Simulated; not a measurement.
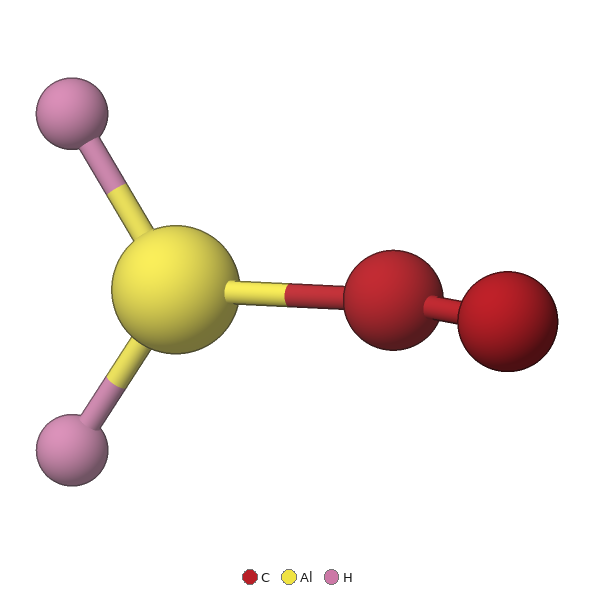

The species is neutral and a spin doublet. Geometry: atoms displaced at random (about 0.1 Å) from a stationary point of GFN2-xTB. Method: UKS PBE0-D4/def2-TZVPP.

Predict the main results.

The species is C2H2Al (`[C]#[C][AlH2]`).
- dipole moment: 0.89 D
- HOMO energy (Kohn–Sham orbital): −8.09 eV
- ⟨S²⟩ of the determinant: 0.785

Run time: the PBE0-D4/def2-TZVPP run behind this (5 atoms in its input) took 2.6 s of wall time on 4 threads (processor not recorded). The program was a development build.
